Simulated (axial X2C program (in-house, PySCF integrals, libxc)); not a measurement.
# ScN: bond curves with and without spin–orbit coupling

Aim: find the lowest determinant of ScN, scan the bond at several levels and fit the constants, once spin-free and once with spin–orbit coupling.

Method: all-electron X2C, Sc dyall-cv3z, N dyall-av3z; program: an in-house X2C program for linear molecules on PySCF integrals.

All values are calculated.

## 1. The job

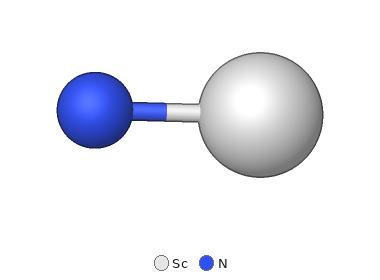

The two atoms at 1.760 Å (scandium white, nitrogen blue).

File task.json:

```json
{
 "zs": [
  21,
  7
 ],
 "q": 0,
 "bas": [
  "dyall-cv3z",
  "dyall-av3z"
 ],
 "levels": [
  "PBE0",
  "HF",
  "B97-3"
 ],
 "cc": true,
 "r0": 1.76,
 "thr": -1.0,
 "nmax": 90,
 "npts": 10,
 "nst": 2,
 "ntry": 6
}
```

Keys: zs atomic numbers; q charge; bas basis sets; levels methods (HF also brings MP2); cc coupled cluster on or off; r0 starting distance in Å; thr threshold in hartree for freezing inner shells (an s shell follows its p shell); nmax most natural virtual spinors; npts points asked for on the curve; nst determinants followed; ntry starts of the search.

Command:

```console
$ python so2c.py task.json out
```

Spin-free means the one-electron spin-free X2C Hamiltonian; two-component (2c) means X2C with spin–orbit coupling and atomic mean-field two-electron Coulomb and Gaunt terms. Basis: Sc dyall-cv3z contracted to [10s11p7d5f2g], N dyall-av3z contracted to [7s7p3d2f]; Gaussian nuclei, density fitting. Masses: Sc 44.956 u, N 14.003 u.

Notation: σ, π±, δ± give the projection m of an orbital's angular momentum (0, ±1, ±2), α and β its spin, Λ and M_S the sums; ω is the projection of a spinor's total angular momentum and Ω the sum. Logs are in hartree.

The results follow Hamiltonian by Hamiltonian and level by level.

## 2. State search with PBE0

PBE0 moves the distance from 1.760 Å to 1.638 Å and compares determinants there.

Spin-free determinants:

```tsv
ΔE (eV)	state	open shells
0.00	M_S = 0, Λ = 0	closed shell
0.42	M_S = 1, Λ = 0	beyond closed shells: 2 × σα
1.12	M_S = 1, Λ = 1	beyond closed shells: σα, π+α, π+β, π-α
1.15	M_S = 0, Λ = 1	beyond closed shells: σβ, π+α, π+β, π-α
2.27	M_S = 1, Λ = 1	beyond closed shells: σα, π+α
2.30	M_S = 0, Λ = 1	beyond closed shells: σα, π+β
```

Two-component determinants:

| ΔE (eV) | state | open shells |
| --- | --- | --- |
| 0.00 | Ω = 0 | closed shell |
| 0.43 | Ω = 1 | excess of +ω over −ω: 2 × ω = 1/2 |
| 1.12 | Ω = 2 | excess of +ω over −ω: ω = 1/2, ω = 3/2 |
| 1.14 | Ω = 1 | excess of +ω over −ω: ω = -1/2, ω = 3/2 |
| 2.17 | Ω = 1 | excess of +ω over −ω: ω = -1/2, ω = 3/2 |
| 2.18 | Ω = 3 | excess of +ω over −ω: ω = 1/2, ω = 5/2 |
| 2.26 | Ω = 2 | excess of +ω over −ω: ω = -1/2, ω = 5/2 |

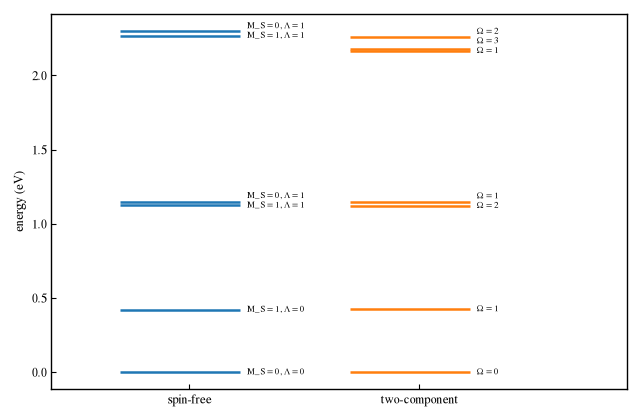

The determinants found, each set from its own lowest.

## 3. PBE0, spin-free

State followed: M_S = 0, Λ = 0 (closed shell). The scan is laid around 1.638 Å, a first estimate of the minimum, and this SCF restarts from the orbitals of the search.

Output at 1.638 Å:

```text
spin-free X2C-1e  PBE0
basis functions 188  fitting functions 976  grid points 5075
iter        total energy     max residual
   1       -818.734107362     4.06e-05
   2       -818.734107445     4.47e-05
   3       -818.734107481     2.36e-05
   4       -818.734107506     1.15e-05
   5       -818.734107509     7.79e-06
converged
one-electron -1217.57704543  Coulomb 397.41263288  exact exchange -11.24420205  xc functional -34.81575542  nuclear repulsion 47.49026252
```

Along the bond, energies from the lowest point:

| R (Å) | E (eV) | μ (D) | HOMO (eV) | LUMO (eV) | iterations |
| --- | --- | --- | --- | --- | --- |
| 1.425 | 1.1490 | -6.35 | -4.45 | -1.67 | 35 |
| 1.491 | 0.4970 | -6.81 | -4.49 | -1.85 | 31 |
| 1.540 | 0.2041 | -7.06 | -4.53 | -1.98 | 30 |
| 1.589 | 0.0464 | -7.24 | -4.58 | -2.11 | 28 |
| 1.638 | 0.0000 | -7.36 | -4.64 | -2.23 | 5 |
| 1.695 | 0.0584 | -7.46 | -4.73 | -2.35 | 29 |
| 1.753 | 0.2130 | -7.53 | -4.83 | -2.46 | 28 |
| 1.826 | 0.5178 | -7.62 | -4.95 | -2.58 | 31 |
| 1.917 | 1.0033 | -7.72 | -4.97 | -2.70 | 32 |
| 2.047 | 1.8337 | -7.84 | -4.90 | -2.86 | 32 |

Dipoles are positive if N is the positive end.

Outer orbitals at the reference distance:

```
symmetry  occupied  ε (eV)             atomic character
      σα       yes  -33.70     91% Sc p, 4% N p, 3% N s
     π+α       yes  -33.50                     96% Sc p
     π-α       yes  -33.50                     96% Sc p
      σα       yes  -15.68  62% N s, 15% Sc d, 10% Sc p
     π-α       yes   -5.26   59% N p, 33% Sc d, 4% Sc p
     π+α       yes   -5.26   59% N p, 33% Sc d, 4% Sc p
      σα       yes   -4.64  53% N p, 28% Sc d, 11% Sc p
      σα        no   -2.23   61% Sc s, 16% Sc p, 8% N p
     π+α        no   -0.50   73% Sc p, 19% Sc d, 7% N p
     π-α        no   -0.50   73% Sc p, 19% Sc d, 7% N p
      σα        no   -0.01  55% Sc p, 26% Sc d, 11% N p
```

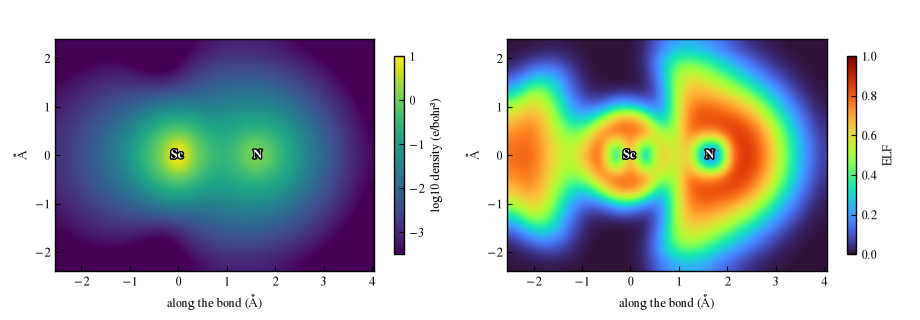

PBE0 fields in a plane through the axis, from a grid of 0.3 Å; Sc lies at z = 0 and N at z = 1.638 Å; the ELF is damped to zero where the density is low.

Re = 1.637 Å, ωe = 976 cm⁻¹, ωexe = 2.79 cm⁻¹, Be = 0.5891 cm⁻¹, De = 4.02 eV, μ = -7.36 D.

## 4. HF, spin-free

Output at 1.638 Å:

```text
spin-free X2C-1e  HF
basis functions 188  fitting functions 976  grid points 5075
iter        total energy     max residual
   1       -817.650958249     1.82e-01
   2       -817.669507470     2.34e-02
   3       -817.672038471     4.45e-02
   4       -817.674335021     3.56e-03
   5       -817.674541010     3.02e-03
   6       -817.674646421     1.31e-03
   7       -817.674725882     4.14e-04
   8       -817.674744011     2.82e-04
   9       -817.674755374     1.38e-04
  10       -817.674756265     4.67e-05
  11       -817.674756442     3.51e-05
  12       -817.674756508     1.90e-05
  13       -817.674756538     9.09e-06
  14       -817.674756543     3.30e-06
  15       -817.674756543     8.69e-07
converged
one-electron -1216.44297988  Coulomb 396.27804232  exact exchange -45.00008151  xc functional 0.00000000  nuclear repulsion 47.49026252
```

Re = 1.607 Å, ωe = 1013 cm⁻¹, Be = 0.611 cm⁻¹, De = -1.50 eV, μ = -9.18 D.

## 5. B97-3, spin-free

The SCF at the reference distance of 1.638 Å:

```text
spin-free X2C-1e  B97-3
basis functions 188  fitting functions 976  grid points 5075
iter        total energy     max residual
   1       -818.874336795     1.91e-02
   2       -818.874488703     1.25e-02
   3       -818.874600018     3.17e-03
   4       -818.874611285     3.85e-04
   5       -818.874611892     1.12e-04
   6       -818.874612037     3.16e-05
   7       -818.874612056     2.65e-05
   8       -818.874612070     3.55e-06
   9       -818.874612071     7.15e-07
converged
one-electron -1217.57802469  Coulomb 397.41882791  exact exchange -12.11331004  xc functional -34.09236776  nuclear repulsion 47.49026252
```

Re = 1.640 Å, ωe = 987 cm⁻¹, ωexe = 3.09 cm⁻¹, Be = 0.5868 cm⁻¹, De = 3.89 eV, μ = -7.41 D.

## 6. Correlated methods, spin-free

Correlated methods: 8 electrons correlated (frozen shells, counted by type: Sc 3 s, 2 p; N 1 s), 302 virtual spinors in MP2, 88 natural virtuals in coupled cluster.

Output of the correlated part at 1.638 Å:

```text
correlated 8  virtual 302  natural virtual 88  E(MP2) -0.340659721  MP2 remainder -0.007648191
iter   CCSD correlation   residual
   1     -0.271284454   3.04e-01
   2     -0.296285459   1.84e-01
   3     -0.299319173   3.20e-02
   4     -0.299944560   1.57e-02
   5     -0.300207855   4.83e-03
   6     -0.300241647   2.06e-03
   7     -0.300202818   5.85e-04
   8     -0.300204630   2.91e-04
   9     -0.300212773   1.48e-04
  10     -0.300207810   6.53e-05
  11     -0.300209319   2.58e-05
  12     -0.300209472   7.57e-06
  13     -0.300209242   2.99e-06
  14     -0.300209252   1.17e-06
(T) -0.025234717  T1 0.0433  D1 0.0537  max T2 0.070
```

T1 in the output is the amplitude norm over the root of the electron number; divide by √2 for the Lee–Taylor value.

MP2: No constants are quoted: the points don't follow one smooth fit.

CCSD: Re = 1.672 Å, ωe = 860 cm⁻¹, Be = 0.5646 cm⁻¹, De = 2.64 eV. T1 at Re = 0.033 (Lee–Taylor, the printed value over √2).

CCSD(T): No constants are quoted: too few points lie around the minimum for a second fit to confirm the first.

## 7. A higher determinant, spin-free

State: M_S = 1, Λ = 0 (beyond closed shells: 2 × σα).

Output at the reference distance:

```text
spin-free X2C-1e  PBE0
basis functions 188  fitting functions 976  grid points 5075
iter        total energy     max residual
   1       -818.718616194     4.32e-05
   2       -818.718616266     3.34e-05
   3       -818.718616266     5.58e-05
   4       -818.718616298     1.59e-05
   5       -818.718616303     5.64e-06
converged
one-electron -1215.29617322  Coulomb 395.04526837  exact exchange -11.23467211  xc functional -34.72330187  nuclear repulsion 47.49026252
```

| R (Å) | E above the lowest PBE0 point (eV) |
| --- | --- |
| 1.425 | 2.143 |
| 1.491 | 1.300 |
| 1.540 | 0.868 |
| 1.589 | 0.582 |
| 1.638 | 0.422 |
| 1.695 | 0.367 |
| 1.753 | 0.428 |
| 1.826 | 0.636 |
| 1.917 | 1.028 |

Re = 1.692 Å, ωe = 952 cm⁻¹, ωexe = 3.52 cm⁻¹, Be = 0.5517 cm⁻¹, μ = -3.24 D. Te = 0.37 eV.

## 8. The spin-free curves together

Energy (eV) of the followed determinant, spin-free, from each level's lowest point:

| R (Å) | PBE0 | HF | MP2 | CCSD | CCSD(T) | B97-3 |
| --- | --- | --- | --- | --- | --- | --- |
| 1.425 | 1.149 | 0.894 | 2.251 | n/a | n/a | 1.202 |
| 1.491 | 0.497 | 0.326 | 1.344 | 0.690 | 0.936 | 0.528 |
| 1.540 | 0.204 | 0.096 | 0.860 | 0.329 | 0.527 | 0.222 |
| 1.589 | 0.046 | 0.000 | 0.511 | 0.113 | 0.256 | 0.054 |
| 1.638 | 0.000 | 0.011 | 0.270 | 0.011 | 0.094 | 0.000 |
| 1.695 | 0.058 | 0.129 | 0.096 | 0.000 | 0.006 | 0.054 |
| 1.753 | 0.213 | 0.337 | 0.006 | 0.073 | 0.000 | 0.207 |
| 1.826 | 0.518 | 0.697 | 0.000 | 0.250 | 0.088 | 0.513 |
| 1.917 | 1.003 | 1.213 | 0.401 | n/a | n/a | 1.000 |
| 2.047 | 1.834 | 1.909 | 2.528 | n/a | n/a | 1.817 |

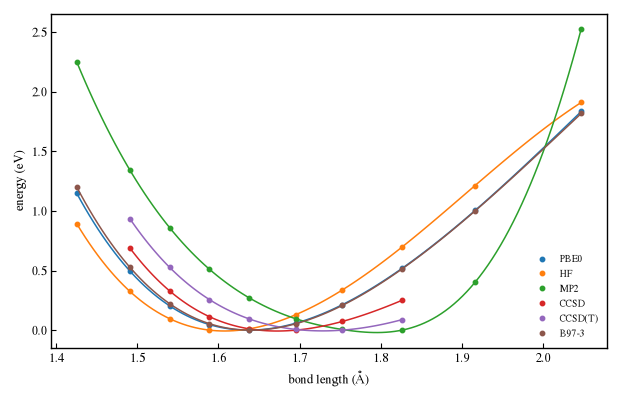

Curves of the followed state, spin-free, each from its own lowest point.

## 9. PBE0, 2c

State followed: Ω = 0 (closed shell). The scan is laid around 1.638 Å, a first estimate of the minimum, and this SCF restarts from the orbitals of the search.

Output at 1.638 Å:

```text
two-component X2C + atomic mean field  PBE0
basis functions 188  fitting functions 976  grid points 5075
iter        total energy     max residual
   1       -818.571866318     6.01e-05
   2       -818.571866318     3.17e-05
   3       -818.571866322     2.48e-05
   4       -818.571866325     1.77e-05
converged
one-electron -1217.16463071  Coulomb 397.31645673  exact exchange -11.24137866  xc functional -34.80700900  nuclear repulsion 47.49026252  atomic mean-field constant -0.16556719
```

Along the bond, energies from the lowest point:

| R (Å) | E (eV) | μ (D) | HOMO (eV) | LUMO (eV) | iterations |
| --- | --- | --- | --- | --- | --- |
| 1.425 | 1.1460 | -6.34 | -4.45 | -1.67 | 36 |
| 1.491 | 0.4950 | -6.81 | -4.49 | -1.85 | 33 |
| 1.540 | 0.2028 | -7.06 | -4.53 | -1.98 | 33 |
| 1.589 | 0.0459 | -7.24 | -4.58 | -2.11 | 33 |
| 1.638 | 0.0000 | -7.36 | -4.64 | -2.23 | 4 |
| 1.695 | 0.0590 | -7.46 | -4.73 | -2.35 | 30 |
| 1.753 | 0.2141 | -7.53 | -4.83 | -2.46 | 29 |
| 1.826 | 0.5194 | -7.62 | -4.95 | -2.58 | 32 |
| 1.917 | 1.0055 | -7.72 | -4.96 | -2.70 | 32 |
| 2.047 | 1.8365 | -7.84 | -4.90 | -2.86 | 42 |

Dipoles are positive if N is the positive end.

Outer spinors at the reference distance:

```
  ω  occupied  ε (eV)             atomic character     λ mixture
1/2       yes  -33.88             93% Sc p, 2% N p  56% σ, 44% π
1/2       yes  -33.44                     94% Sc p  56% π, 44% σ
3/2       yes  -33.31                     96% Sc p        100% π
1/2       yes  -15.67  62% N s, 15% Sc d, 10% Sc p        100% σ
1/2       yes   -5.27   59% N p, 33% Sc d, 4% Sc p        100% π
3/2       yes   -5.25   59% N p, 33% Sc d, 4% Sc p        100% π
1/2       yes   -4.64  53% N p, 28% Sc d, 11% Sc p        100% σ
1/2        no   -2.23   61% Sc s, 16% Sc p, 8% N p        100% σ
1/2        no   -0.50   73% Sc p, 19% Sc d, 7% N p        100% π
3/2        no   -0.50   73% Sc p, 19% Sc d, 7% N p        100% π
1/2        no    0.00  55% Sc p, 26% Sc d, 11% N p        100% σ
```

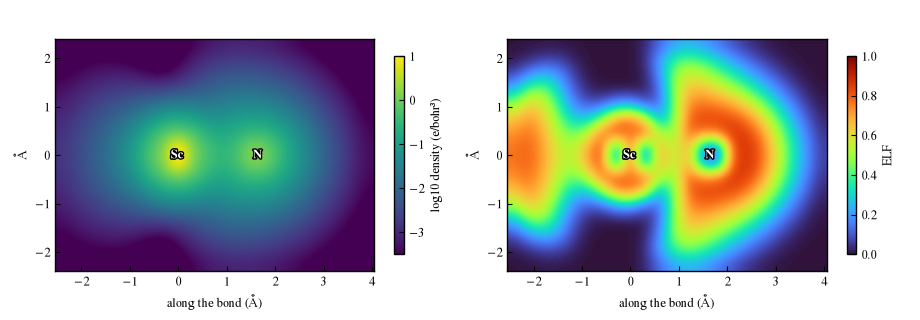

PBE0 fields in a plane through the axis, from a grid of 0.3 Å; Sc lies at z = 0 and N at z = 1.638 Å; the ELF is damped to zero where the density is low.

Re = 1.637 Å, ωe = 976 cm⁻¹, ωexe = 2.79 cm⁻¹, Be = 0.5893 cm⁻¹, De = 4.03 eV, μ = -7.36 D.

## 10. HF, 2c

Output at 1.638 Å:

```text
two-component X2C + atomic mean field  HF
basis functions 188  fitting functions 976  grid points 5075
iter        total energy     max residual
   1       -817.488993316     1.82e-01
   2       -817.507542157     2.18e-02
   3       -817.510084232     4.43e-02
   4       -817.512369232     3.57e-03
   5       -817.512576307     3.03e-03
   6       -817.512682493     1.33e-03
   7       -817.512762525     4.23e-04
   8       -817.512780769     2.82e-04
   9       -817.512792137     1.38e-04
  10       -817.512793026     4.49e-05
  11       -817.512793201     3.51e-05
  12       -817.512793267     1.91e-05
  13       -817.512793297     8.83e-06
  14       -817.512793302     3.43e-06
  15       -817.512793302     7.77e-07
converged
one-electron -1216.02911007  Coulomb 396.18030667  exact exchange -44.98868523  xc functional 0.00000000  nuclear repulsion 47.49026252  atomic mean-field constant -0.16556719
```

No constants are quoted: the solution changes its character somewhere along the scan, so the fit is set aside.

## 11. B97-3, 2c

Output at 1.638 Å:

```text
two-component X2C + atomic mean field  B97-3
basis functions 188  fitting functions 976  grid points 5075
iter        total energy     max residual
   1       -818.712132768     1.89e-02
   2       -818.712284129     1.23e-02
   3       -818.712394945     3.12e-03
   4       -818.712406096     3.72e-04
   5       -818.712406684     1.02e-04
   6       -818.712406815     2.68e-05
   7       -818.712406830     1.96e-05
   8       -818.712406840     4.06e-06
converged
one-electron -1217.16363738  Coulomb 397.32053867  exact exchange -12.11023146  xc functional -34.08377198  nuclear repulsion 47.49026252  atomic mean-field constant -0.16556719
```

Re = 1.640 Å, ωe = 987 cm⁻¹, ωexe = 3.09 cm⁻¹, Be = 0.587 cm⁻¹, De = 3.90 eV, μ = -7.41 D.

## 12. Correlated methods, 2c

Correlated methods: 8 electrons correlated (frozen shells, counted by type: Sc 3 s, 2 p; N 1 s), 302 virtual spinors in MP2, 90 natural virtuals in coupled cluster.

Output of the correlated part at 1.638 Å:

```text
correlated 8  virtual 302  natural virtual 90  E(MP2) -0.340597718  MP2 remainder -0.007204411
iter   CCSD correlation   residual
   1     -0.271588846   3.04e-01
   2     -0.296597786   1.83e-01
   3     -0.299623474   3.20e-02
   4     -0.300246729   1.57e-02
   5     -0.300510361   4.81e-03
   6     -0.300543112   2.05e-03
   7     -0.300504502   5.82e-04
   8     -0.300506289   2.89e-04
   9     -0.300514346   1.46e-04
  10     -0.300509436   6.50e-05
  11     -0.300510938   2.57e-05
  12     -0.300511087   7.56e-06
  13     -0.300510856   2.99e-06
  14     -0.300510867   1.18e-06
(T) -0.025292166  T1 0.0433  D1 0.0539  max T2 0.070
```

MP2: No constants are quoted: the reference changes its character somewhere along the scan, so the fit is set aside.

CCSD: No constants are quoted: the reference changes its character somewhere along the scan, so the fit is set aside.

CCSD(T): No constants are quoted: the reference changes its character somewhere along the scan, so the fit is set aside.

## 13. A higher determinant, 2c

State: Ω = 1 (excess of +ω over −ω: 2 × ω = 1/2).

Output at the reference distance:

```text
two-component X2C + atomic mean field  PBE0
basis functions 188  fitting functions 976  grid points 5075
iter        total energy     max residual
   1       -818.556225598     4.43e-05
   2       -818.556225602     2.37e-05
   3       -818.556225606     1.30e-05
converged
one-electron -1214.87939944  Coulomb 394.94451939  exact exchange -11.23173960  xc functional -34.71430128  nuclear repulsion 47.49026252  atomic mean-field constant -0.16556719
```

| R (Å) | E above the lowest PBE0 point (eV) |
| --- | --- |
| 1.425 | 2.144 |
| 1.491 | 1.302 |
| 1.540 | 0.871 |
| 1.589 | 0.585 |
| 1.638 | 0.426 |
| 1.695 | 0.371 |
| 1.753 | 0.432 |
| 1.826 | 0.640 |
| 1.917 | 1.033 |

Re = 1.692 Å, ωe = 952 cm⁻¹, ωexe = 3.52 cm⁻¹, Be = 0.5518 cm⁻¹, μ = -3.24 D. Te = 0.37 eV.

## 14. The 2c curves together

Energy (eV) of the followed determinant, 2c, from each level's lowest point:

| R (Å) | PBE0 | HF (jumps) | MP2 (its reference jumps) | CCSD (its reference jumps) | CCSD(T) (its reference jumps) | B97-3 |
| --- | --- | --- | --- | --- | --- | --- |
| 1.425 | 1.146 | 0.891 | 2.240 | n/a | n/a | 1.199 |
| 1.491 | 0.495 | 0.324 | 1.334 | 0.686 | 0.931 | 0.527 |
| 1.540 | 0.203 | 0.096 | 0.851 | 0.326 | 0.523 | 0.221 |
| 1.589 | 0.046 | 0.000 | 0.503 | 0.111 | 0.253 | 0.054 |
| 1.638 | 0.000 | 0.012 | 0.263 | 0.010 | 0.092 | 0.000 |
| 1.695 | 0.059 | 0.131 | 0.089 | 0.000 | 0.005 | 0.054 |
| 1.753 | 0.214 | 0.339 | 0.000 | 0.074 | 0.000 | 0.208 |
| 1.826 | 0.519 | 0.543 | 2.791 | 0.267 | 0.169 | 0.515 |
| 1.917 | 1.005 | 0.390 | 3.897 | n/a | n/a | 1.002 |
| 2.047 | 1.837 | 0.308 | 4.134 | n/a | n/a | 1.820 |

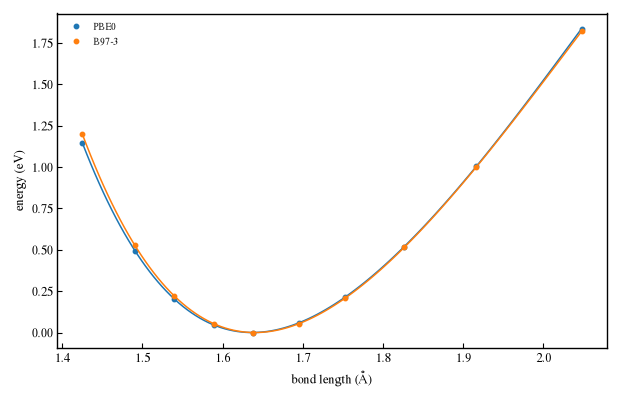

Curves of the followed state, 2c, each from its own lowest point. Left out: HF, MP2, CCSD, CCSD(T).

The whole job took 3.1 min on 1 thread of Intel Xeon at 2.60GHz (Ice Lake), shared host; peak memory 0.54 GiB.

## 15. Results

Lowest determinant that the search found at its distance, spin-free: M_S = 0, Λ = 0 (closed shell).

Lowest determinant that the search found at its distance, 2c: Ω = 0 (closed shell).

```json
{"Hamiltonian": "spin-free", "level": "PBE0", "Re (Å)": "1.637", "ωe (cm⁻¹)": "976", "De (eV)": "4.02", "μ (D)": "-7.36"}
{"Hamiltonian": "spin-free", "level": "HF", "Re (Å)": "1.607", "ωe (cm⁻¹)": "1013", "De (eV)": "-1.50", "μ (D)": "-9.18"}
{"Hamiltonian": "spin-free", "level": "CCSD", "Re (Å)": "1.672", "ωe (cm⁻¹)": "860", "De (eV)": "2.64", "μ (D)": "n/a"}
{"Hamiltonian": "spin-free", "level": "B97-3", "Re (Å)": "1.640", "ωe (cm⁻¹)": "987", "De (eV)": "3.89", "μ (D)": "-7.41"}
{"Hamiltonian": "2c", "level": "PBE0", "Re (Å)": "1.637", "ωe (cm⁻¹)": "976", "De (eV)": "4.03", "μ (D)": "-7.36"}
{"Hamiltonian": "2c", "level": "B97-3", "Re (Å)": "1.640", "ωe (cm⁻¹)": "987", "De (eV)": "3.90", "μ (D)": "-7.41"}
```

Dipoles are positive if N is the positive end. No constants: spin-free MP2 (the points don't follow one smooth fit); spin-free CCSD(T) (too few points lie around the minimum for a second fit to confirm the first); 2c HF (the solution changes its character somewhere along the scan, so the fit is set aside); 2c MP2 (the reference changes its character somewhere along the scan, so the fit is set aside); 2c CCSD (the reference changes its character somewhere along the scan, so the fit is set aside); 2c CCSD(T) (the reference changes its character somewhere along the scan, so the fit is set aside).

Time per point (s) on 1 thread of Intel Xeon at 2.60GHz (Ice Lake), shared host (2c runs); the times are rough: PBE0 1.1, B97-3 1.2.

At PBE0, going from spin-free to two-component changes Re by 0 mÅ, ωe by 0.0 %, which is small (part of it comes from the scalar share of the two-electron terms). De moves by +0.01 eV; both De rest on single-determinant atoms, which can miss part of an open shell's spin–orbit lowering. De is negative at HF: there the minimum lies above the ground-state fragments.

De refers to Sc + N, each in the lowest determinant found, which need not be this curve's own limit. Each curve is one determinant whose occupation by symmetry is held fixed; it was picked as the lowest of a PBE0 search that is not exhaustive. The closed shell is kept restricted; where the fragments are open shells, the energy then runs too high at long range. Dissociation energies refer to the lowest single-determinant-based atoms at the same level and basis. Coupled cluster ran in a truncated set of natural virtual spinors; the MP2 energy of the rest was added. T1 at Re is 0.033 (Lee–Taylor), above the customary mark of 0.02.
